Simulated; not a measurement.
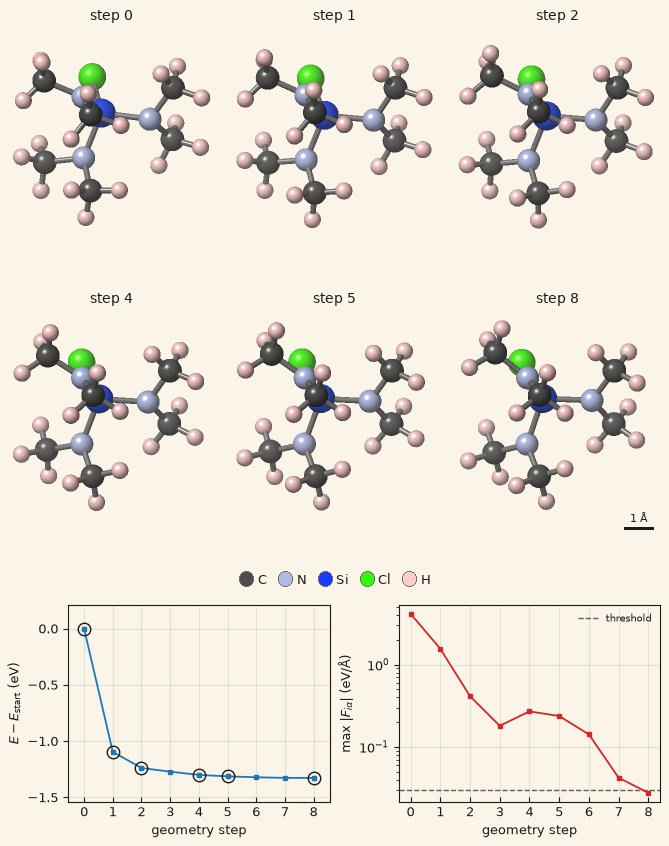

Frames of a relaxation of C₆H₁₈ClN₃Si (coarse preliminary run), marked on the history of the run. The picture is a ball-and-stick view, seen from a free direction.

The start comes from a force field.

Computed with RKS PBE-D4/def2-SVP. (force threshold 0.03 eV/Å; at most 200 steps)

Q: What happens along the run?

A: Over 8 geometry steps the energy falls by 1.327 eV. Largest force component: 4.2 eV/Å at the start, 0.028 eV/Å at the end. The atom that moves furthest after the best rigid fit is an H atom (0.86 Å). By element the largest moves are H 0.86 Å, Cl 0.60 Å, C 0.50 Å, Si 0.24 Å, N 0.18 Å. Some distances before and after: Cl–Si 1.977 → 2.109 Å, C–H 1.017 → 1.118 Å, C–H 1.056 → 1.117 Å, C–H 1.068 → 1.107 Å. Bond angles that change, for instance: N–Si–N 106.2° → 119.3°, Cl–Si–N 115.7° → 105.6°, H–C–H 116.5° → 108.0°. Among other motions, groups turn about C–N by about 20°. The run took about 8 s of wall time on a shared GPU. From step 0 to 1: H atoms move most (0.19 Å), energy −1.095 eV. From step 1 to 2: an H atom moves most (0.18 Å), energy −0.144 eV. From step 2 to 4: an H atom moves most (0.28 Å), energy −0.061 eV. From step 4 to 5: H atoms move most (0.15 Å), energy −0.013 eV. From step 5 to 8: an H atom moves most (0.14 Å), energy −0.014 eV.

| step | E − E(0), eV | largest force component, eV/Å |
| --- | --- | --- |
| 0 | 0.0000 | 4.1509 |
| 1 | -1.0949 | 1.5587 |
| 2 | -1.2385 | 0.4145 |
| 3 | -1.2712 | 0.1807 |
| 4 | -1.2999 | 0.2706 |
| 5 | -1.3129 | 0.2375 |
| 6 | -1.3211 | 0.1422 |
| 7 | -1.3262 | 0.0423 |
| 8 | -1.3269 | 0.0277 |

Hardware: one NVIDIA H100 GPU, with 11 threads of AMD EPYC 7R13. The host was shared with other jobs. The program was a development build.
